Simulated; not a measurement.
# Cu: single-point calculation

The run: single-point calculation of Cu (Fm-3m, 1 atom in the cell). Method and program: DFT, PBE, plane waves, PAW.

The structure was made by a generator, so it may or may not be a known phase.

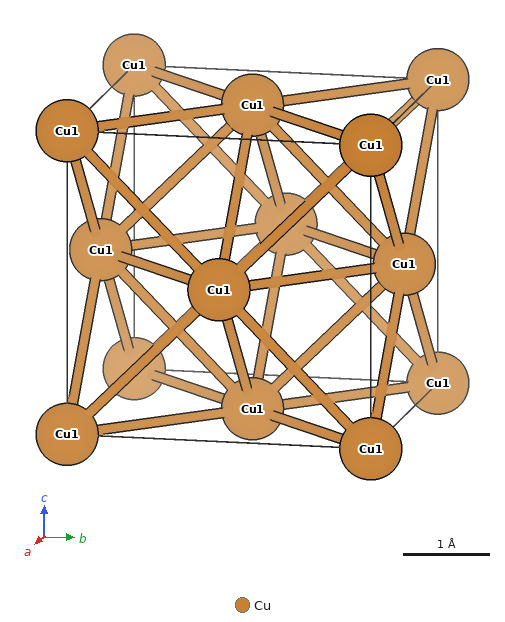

Fig. 1: The structure as given in the input (ball-and-stick view of the cell 4 times as large as that of the calculation, set on its symmetry axes, seen slightly off an axis; atoms are numbered from 1 in the order of the input). An atom can appear more than once, as a periodic image.

The input:
```yaml
crystal:
  lattice:
    - [0.0, 1.8148826848, 1.8148826848]
    - [1.8148826848, 0.0, 1.8148826848]
    - [1.8148826848, 1.8148826848, 0.0]
  atoms:
    - { symbol: Cu, position: [0.0, 0.0, 0.0] }
basis:
  ecutwfc: 420
kpoints:
  mp_grid: { grid: [26, 26, 26] }
hamiltonian:
  xc: pbe
scf:
  max_iter: 100
output:
  forces: true
  eigenvalues: true
  stress: true
```

Hardware: 1 thread of Arm Neoverse N1, 60 GiB of memory available, shared host.

Command:
```bash
dft run input.yaml --threads 1 --pin off --max-ram 2560MiB --backend cpu --events-out ev --progress --plain --runs-dir out
```

What the program printed:
```
Error: YAML parse error: `scf.occupations.method` is required: fixed only where the cell keeps a band gap throughout the run, explicit beside scf.occupations.values (under evaluate: without them), else a smearing such as fermi_dirac (scf.occupations.width is optional; its entry in the input reference gives the default)
```

What the run reported:

| quantity | value |
| --- | --- |
| outcome | refused by the program |
| space group (tolerance 0.01 Å) | Fm-3m (225) |

The input was spoiled on purpose: no occupation method (`scf.occupations`). The program refused the input: “YAML parse error: `scf.occupations.method` is required: fixed only where the cell keeps a band gap throughout the run, explicit beside scf.occupations.values (under evaluate: without them), else a smearing such as fermi_dirac (scf.occupations.width is optional; its entry in the input reference gives the default)”

Timing: the run behind this lasted 0.04 s of wall time on one thread of Arm Neoverse N1. The machine was shared, and the program was a development build.
